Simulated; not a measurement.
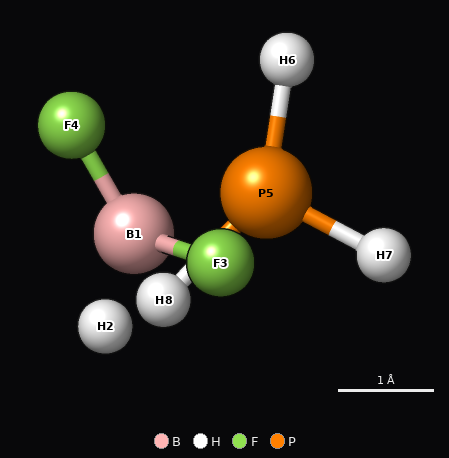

**Figure 1.** The input geometry (ball-and-stick view, seen at a tilt; atoms are numbered from 1 in the order of the input). Bond lengths as drawn: B–F 1.32 Å and H–P 1.42 to 1.56 Å.

# Geometry relaxation of BPH4F2

The run: geometry relaxation of BPH4F2. Method and program: RHF/def2-TZVP.

The input holds or restrains some coordinates. It belongs to a series of runs on one base structure; here: pulled along the bonds that form and break, towards end B. Figures and captions count atoms from 1; the log counts them from 0 in places.

**Output**
```
The last accepted step is kept in [file] (removed where the run ends without a failure and the disk answers)
Engine: dft, aarch64-unknown-linux-gnu
Functional definition: HF
  exchange = exact_x
  correlation = 0
1135 factors; their error is unknown
mean field evaluation 1: about -15416.4901 eV, gradient 3.4e1 eV
mean field evaluation 2: about -15418.4821 eV, gradient 2.0e1 eV
mean field evaluation 4: about -15419.0985 eV, gradient 6.8e-1 eV
mean field evaluation 8: about -15419.1035 eV, gradient 1.0e-1 eV
mean field evaluation 16: about -15416.6485 eV, gradient 3.4e1 eV
mean field -15419.25669556 eV, -566.6472320142 hartree, gradient 2.0e-5 eV, S^2 0.000000; 0 other end points of the search recorded, 0 dependent functions left out
the calculation of the forces begins
reference -15419.25669556 eV, -566.6472320142 hartree; 21, 21 occupied and 133, 133 virtual orbitals, 1135 factors
relax step   1: F+E_penalty+E_count = -15419.25669556 eV  Δ(F+E_penalty+E_count) = +0.000e0 eV  max|allowed force component| = 5.363e0 eV/Å  E_restraint = 29.67259463 eV  max|allowed force component, restraints' pulls added| = 2.985e1 eV/Å  Δτ_max = 0.0000 Å  (38 SCF iters, accepted)
  distance B 0 - P 4 = 2.2100 Å
  distance H 7 - H 1 = 0.8838 Å
  distance B 0 - H 1 = 1.5400 Å
  distance H 7 - P 4 = 1.5638 Å
these checks for a lower state are left out or cut short: starts, cluster_reference, orbital_swaps, neighbouring_geometries, increment
1135 factors; their error is unknown
mean field -15420.48602277 eV, -566.6924089561 hartree, gradient 2.1e-5 eV, S^2 0.000000; 0 other end points of the search recorded, 0 dependent functions left out
[... from here on the field's lines of each further geometry are left out, up to the last ...]
relax step   2: F+E_penalty+E_count = -15420.48602277 eV  Δ(F+E_penalty+E_count) = -1.229e0 eV  max|allowed force component| = 7.071e0 eV/Å  E_restraint = 13.74070181 eV  max|allowed force component, restraints' pulls added| = 2.020e1 eV/Å  Δτ_max = 0.1949 Å  (35 SCF iters, accepted)
relax step   3: F+E_penalty+E_count = -15421.83438247 eV  Δ(F+E_penalty+E_count) = -1.348e0 eV  max|allowed force component| = 5.488e0 eV/Å  E_restraint = 4.84588706 eV  max|allowed force component, restraints' pulls added| = 1.078e1 eV/Å  Δτ_max = 0.1950 Å  (35 SCF iters, accepted)
relax step   4: F+E_penalty+E_count = -15422.97323913 eV  Δ(F+E_penalty+E_count) = -1.139e0 eV  max|allowed force component| = 3.104e0 eV/Å  E_restraint = 0.77084265 eV  max|allowed force component, restraints' pulls added| = 5.175e0 eV/Å  Δτ_max = 0.1947 Å  (34 SCF iters, accepted)
relax step   5: F+E_penalty+E_count = -15423.56921593 eV  Δ(F+E_penalty+E_count) = -5.960e-1 eV  max|allowed force component| = 2.650e0 eV/Å  E_restraint = 0.07267329 eV  max|allowed force component, restraints' pulls added| = 2.476e0 eV/Å  Δτ_max = 0.1931 Å  (36 SCF iters, accepted)
relax step   6: F+E_penalty+E_count = -15423.95879761 eV  Δ(F+E_penalty+E_count) = -3.896e-1 eV  max|allowed force component| = 1.245e0 eV/Å  E_restraint = 0.04413419 eV  max|allowed force component, restraints' pulls added| = 9.026e-1 eV/Å  Δτ_max = 0.1997 Å  (36 SCF iters, accepted)
relax step   7: F+E_penalty+E_count = -15424.09767946 eV  Δ(F+E_penalty+E_count) = -1.389e-1 eV  max|allowed force component| = 1.056e0 eV/Å  E_restraint = 0.09809405 eV  max|allowed force component, restraints' pulls added| = 1.865e0 eV/Å  Δτ_max = 0.1914 Å  (35 SCF iters, accepted)
relax step   8: F+E_penalty+E_count = -15424.06303398 eV  Δ(F+E_penalty+E_count) = +3.465e-2 eV  max|allowed force component| = 1.417e0 eV/Å  E_restraint = 0.04763521 eV  max|allowed force component, restraints' pulls added| = 9.645e-1 eV/Å  Δτ_max = 0.1231 Å  (36 SCF iters, accepted)
relax step   9: F+E_penalty+E_count = -15424.09895692 eV  Δ(F+E_penalty+E_count) = -3.592e-2 eV  max|allowed force component| = 1.148e0 eV/Å  E_restraint = 0.04283200 eV  max|allowed force component, restraints' pulls added| = 3.808e-1 eV/Å  Δτ_max = 0.1176 Å  (29 SCF iters, accepted)
the calculation of the forces begins
reference -15424.10042176 eV, -566.8252356687 hartree; 21, 21 occupied and 133, 133 virtual orbitals, 1135 factors
relax step  10: F+E_penalty+E_count = -15424.10042176 eV  Δ(F+E_penalty+E_count) = -1.465e-3 eV  max|allowed force component| = 1.386e0 eV/Å  E_restraint = 0.03550901 eV  max|allowed force component, restraints' pulls added| = 8.258e-2 eV/Å  Δτ_max = 0.0792 Å  (29 SCF iters, accepted)
  distance B 0 - P 4 = 1.9204 Å
  distance H 7 - H 1 = 0.7043 Å
  distance B 0 - H 1 = 2.3990 Å
  distance H 7 - P 4 = 2.6348 Å
1135 factors; their error is unknown
mean field evaluation 96: about -15421.6489 eV, gradient 3.4e1 eV
```

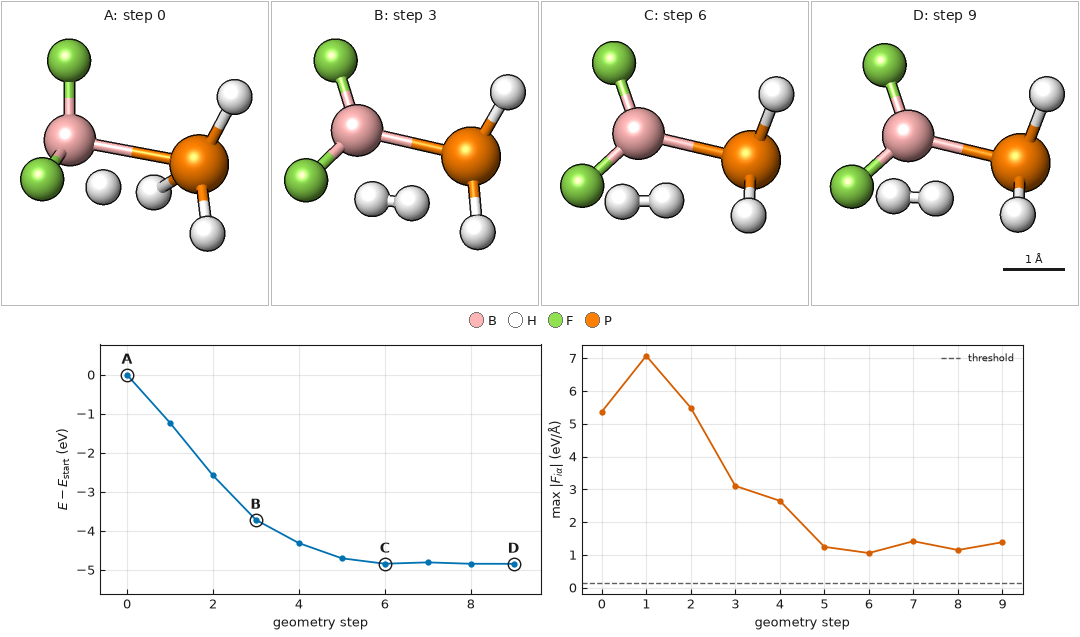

**Figure 2.** Frames of the restrained relaxation (ball-and-stick view, seen at a tilt) above the curves, on which the letters mark them (the first geometry is step 0 here and step 1 in the log).

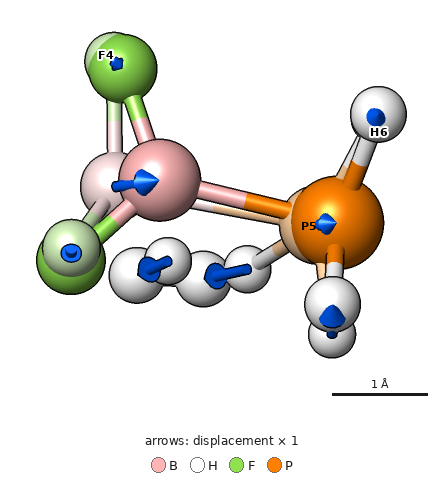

**Figure 3.** Start (faint) and end (solid) with the displacements as blue arrows, at true length (ball-and-stick view, seen at a tilt). The two geometries are laid on each other by the best rigid fit. The atom that moves furthest after the best rigid fit is H8 (0.83 Å). Largest moves by element: H 0.83 Å, B 0.67 Å, F 0.27 Å, P 0.26 Å. Among the contacts that change: P5–H8 1.564 → 2.635 Å, B1–P5 2.210 → 1.920 Å, H2–H8 0.884 → 0.704 Å, P5–H6 1.420 → 1.403 Å. Bonds break: P5–H8 (1.56 → 2.63 Å). Among the angles that change: F3–B1–P5 97.0° → 122.4°, F4–B1–P5 101.2° → 120.8°, H6–P5–H7 109.4° → 97.0°. Over 9 geometry steps the energy falls by 4.844 eV. The largest force component goes from 5.4 to 1.4 eV/Å. (Atoms are counted from 1 in the order of the input.)

```
mean field -15424.10042176 eV, -566.8252356687 hartree, gradient 1.1e-5 eV, S^2 0.000000; 1 other end points of the search recorded, 0 dependent functions left out
the calculation of the forces begins
reference -15424.10042176 eV, -566.8252356687 hartree; 21, 21 occupied and 133, 133 virtual orbitals, 1135 factors
Total energy: -15424.10042176 eV, -566.8252356687 hartree
Atom 0 at     0.068595    -0.608923    -0.226568 Å, force     0.004381     0.125602    -0.419456 eV/Å
Atom 1 at    -0.024264     0.472071     1.913098 Å, force     0.097023     1.386429    -0.103064 eV/Å
Atom 2 at     1.142333     0.113134    -0.397001 Å, force     0.009472     0.002271     0.003563 eV/Å
Atom 3 at    -1.061875    -0.087092    -0.620661 Å, force     0.007716     0.000303     0.020933 eV/Å
Atom 4 at     0.117237    -2.346620     0.589464 Å, force     0.032386    -0.560621    -0.096044 eV/Å
Atom 5 at    -0.635935    -3.022455    -0.381685 Å, force    -0.037158    -0.017534    -0.006339 eV/Å
Atom 6 at     1.381131    -2.740480     0.129650 Å, force     0.043018    -0.009189    -0.006489 eV/Å
Atom 7 at    -0.090223    -0.202035     2.106002 Å, force    -0.156837    -0.927261     0.606896 eV/Å
Dipole moment:     0.048196    -0.208306    -0.006608 e Å
```

**Trajectory as extended XYZ (Å, eV, eV/Å), 10 frames, from step=1 to step=10**
```
8
Properties=species:S:1:pos:R:3:forces:R:3 step=1 energy=-15419.25670
B     0.0000    0.0000    0.0000    0.5874  -5.3632   0.2290
H     0.0000    0.0000    1.5400    0.1022   4.2681  -1.2142
F     1.1431    0.0000   -0.6600    0.1790   2.5819   0.1654
F    -1.1431    0.0000   -0.6600   -0.0539   1.9129   0.6779
P     0.0924   -2.0952    0.6969    0.5991  -1.3073  -1.2592
H    -0.6759   -2.9172   -0.1694    0.2341  -0.3564   0.9001
H     1.4420   -2.5368    0.6936   -0.6266  -0.1958  -0.2830
H     0.0385   -0.8732    1.6712   -1.0211  -1.5401   0.7841
8
Properties=species:S:1:pos:R:3:forces:R:3 step=2 energy=-15420.48602
B     0.0068   -0.1318   -0.1022    0.4102  -7.0711  -1.8510
H     0.0018    0.0345    1.7075    0.1827   1.8436   0.7386
F     1.1609    0.0295   -0.6840   -0.0193   2.7682   0.2670
F    -1.1561    0.0215   -0.6764    0.2895   2.0712   0.7363
P     0.1073   -2.1627    0.5635   -0.4160   1.6448   1.8242
H    -0.6875   -2.9420   -0.1800   -0.0741  -1.4359  -1.4191
H     1.4446   -2.5457    0.6867   -0.0035  -0.4132  -0.9917
H     0.0193   -0.7258    1.7972   -0.3696   0.5924   0.6957
8
Properties=species:S:1:pos:R:3:forces:R:3 step=3 energy=-15421.83438
B     0.0124   -0.2869   -0.2201    0.2059  -5.4880  -1.6442
H     0.0026    0.0659    1.8354    0.0852   4.4694   0.3628
F     1.1666    0.0620   -0.6858   -0.1033   2.1579   0.2412
F    -1.1578    0.0467   -0.6734    0.4395   1.4348   0.5020
P     0.1052   -2.2041    0.4805    0.3369   2.7175   2.9194
H    -0.6899   -2.9628   -0.2104   -0.7723  -2.0668  -2.2844
H     1.4465   -2.5502    0.6714   -0.1306  -0.4174  -1.0855
H     0.0114   -0.5931    1.9147   -0.0614  -2.8075   0.9886
8
Properties=species:S:1:pos:R:3:forces:R:3 step=4 energy=-15422.97324
B     0.0172   -0.4467   -0.3313    0.4965  -1.8159  -1.2664
H     0.0026    0.1674    1.9168    0.0588   3.1038  -0.0782
F     1.1675    0.1020   -0.6684   -1.0987   0.6694   0.4449
F    -1.1495    0.0665   -0.6545    1.0618   0.1911   0.3654
P     0.1105   -2.2443    0.4169   -0.0541   2.3828   2.4578
H    -0.7047   -3.0121   -0.2715   -0.4425  -1.7915  -1.7354
H     1.4454   -2.5621    0.6415    0.0018  -0.5809  -1.0663
H     0.0079   -0.4932    2.0629   -0.0236  -2.1587   0.8782
8
Properties=species:S:1:pos:R:3:forces:R:3 step=5 energy=-15423.56922
B     0.0379   -0.5122   -0.3824   -0.4746  -2.6500   0.2908
H     0.0105    0.2578    1.9073    0.0646   0.9437   0.1309
F     1.0996    0.1115   -0.6227    2.4243   1.7234  -0.4172
F    -1.0766    0.0436   -0.6327   -1.7509   0.8900  -0.4225
P     0.0798   -2.2463    0.4236   -0.5066   0.1962   1.5746
H    -0.6823   -3.0901   -0.3543    0.4945  -0.4552  -0.6943
H     1.4306   -2.6009    0.5505   -0.2247  -0.3600  -0.8922
H    -0.0026   -0.3858    2.2230   -0.0266  -0.2880   0.4299
8
Properties=species:S:1:pos:R:3:forces:R:3 step=6 energy=-15423.95880
B     0.0511   -0.5503   -0.3396    0.0097  -0.6142  -0.3591
H    -0.0267    0.3217    1.9099    0.0008   1.2450  -0.1166
F     1.1283    0.1323   -0.5455    0.5631   0.3937   0.0055
F    -1.0724    0.0021   -0.6626   -0.5819   0.2809  -0.1727
P     0.0682   -2.2651    0.5022   -0.0904  -0.3386   1.0335
H    -0.6414   -3.0905   -0.3494    0.1052  -0.1740  -0.5752
H     1.3980   -2.6643    0.3640   -0.0095  -0.1430  -0.4385
H    -0.0081   -0.3083    2.2332    0.0030  -0.6497   0.6232
8
Properties=species:S:1:pos:R:3:forces:R:3 step=7 energy=-15424.09768
B     0.0406   -0.6220   -0.2548   -0.1375   0.6516  -0.1840
H     0.0737    0.4724    1.9033    0.0345   0.3878   0.1874
F     1.1101    0.1249   -0.3740   -0.1503  -0.2316  -0.1191
F    -1.0904   -0.0859   -0.6497    0.2794  -0.1999  -0.0093
P     0.0607   -2.3399    0.5994    0.6187  -1.0564  -0.8089
H    -0.5843   -3.0502   -0.4451   -0.0328   0.1613   0.2906
H     1.3779   -2.7294    0.1851   -0.5313   0.2351   0.3284
H    -0.0913   -0.1923    2.1481   -0.0807   0.0520   0.3149
8
Properties=species:S:1:pos:R:3:forces:R:3 step=8 energy=-15424.06303
B     0.0378   -0.5839   -0.2322    0.2991   0.1849  -1.4168
H     0.0354    0.4208    1.9501    0.1448   1.0880  -0.0688
F     1.1331    0.0999   -0.4924   -0.4868  -0.1677   0.4374
F    -1.0780   -0.0901   -0.7122    0.1897   0.0134   0.4090
P     0.0681   -2.3158    0.5932    0.1979  -0.7572   0.0726
H    -0.6025   -3.0298   -0.4159   -0.0056   0.1300   0.0017
H     1.3764   -2.6890    0.2162   -0.1768   0.1003   0.0548
H    -0.0732   -0.2346    2.2055   -0.1624  -0.5917   0.5100
8
Properties=species:S:1:pos:R:3:forces:R:3 step=9 energy=-15424.09896
B     0.0398   -0.6120   -0.2118    0.1365   0.0987  -0.5946
H     0.0288    0.4796    1.9227    0.1227   1.1481  -0.0213
F     1.1204    0.0982   -0.4027   -0.0516  -0.0210   0.0777
F    -1.0830   -0.0911   -0.6257   -0.0510   0.0279   0.0793
P     0.0754   -2.3601    0.5869    0.0228  -0.5035  -0.0848
H    -0.5981   -3.0237   -0.4512   -0.0122  -0.0230   0.0180
H     1.3779   -2.7104    0.2016    0.0045  -0.0175  -0.0041
H    -0.0642   -0.2029    2.0926   -0.1717  -0.7098   0.5300
8
Properties=species:S:1:pos:R:3:forces:R:3 step=10 energy=-15424.10042
B     0.0686   -0.6089   -0.2266    0.0044   0.1256  -0.4195
H    -0.0243    0.4721    1.9131    0.0970   1.3864  -0.1031
F     1.1423    0.1131   -0.3970    0.0095   0.0023   0.0036
F    -1.0619   -0.0871   -0.6207    0.0077   0.0003   0.0209
P     0.1172   -2.3466    0.5895    0.0324  -0.5606  -0.0960
H    -0.6359   -3.0225   -0.3817   -0.0372  -0.0175  -0.0063
H     1.3811   -2.7405    0.1296    0.0430  -0.0092  -0.0065
H    -0.0902   -0.2020    2.1060   -0.1568  -0.9273   0.6069
```

The run was set up as follows.

**Input file**
```yaml
crystal:
  periodic: [false, false, false]
  atoms:
    - { symbol: B, position_ang: [0.0, 0.0, 0.0] }
    - { symbol: H, position_ang: [0.0, 0.0, 1.54] }
    - { symbol: F, position_ang: [1.1431, 0.0, -0.66] }
    - { symbol: F, position_ang: [-1.1431, 0.0, -0.66] }
    - { symbol: P, position_ang: [0.0924, -2.0952, 0.6969] }
    - { symbol: H, position_ang: [-0.6759, -2.9172, -0.1694] }
    - { symbol: H, position_ang: [1.442, -2.5368, 0.6936] }
    - { symbol: H, position_ang: [0.0385, -0.8732, 1.6712] }
basis:
  gaussian: { orbitals: def2-TZVP }
hamiltonian:
  xc: hf
relax:
  f_tol: 0.15
  max_steps: 25
  restrain:
    - { distance: [0, 4], at: 1.91, k: 30.0 }
    - { distance: [7, 1], at: 0.66, k: 30.0 }
    - { distance: [0, 1], at: 2.39, k: 30.0 }
    - { distance: [7, 4], at: 2.62, k: 30.0 }
```

Command:
```bash
dft run input.yaml --threads 4 --pin off --max-ram 5120MiB --backend cpu --events-out ev --progress --plain --runs-dir out
```

**Results in brief**

- outcome: converged under the restraints of the input
- total energy: −15424.1004 eV
- mean-field energy: −15424.1004 eV
- largest force (length of the vector) at the end, held atoms and coordinates included: 1.394 eV/Å
- hardware: 4 threads of Arm Neoverse V2, 24 GiB of memory available, shared host
- wall time: 10 s (CPU time 37 s)
- peak memory: 0.32 GiB
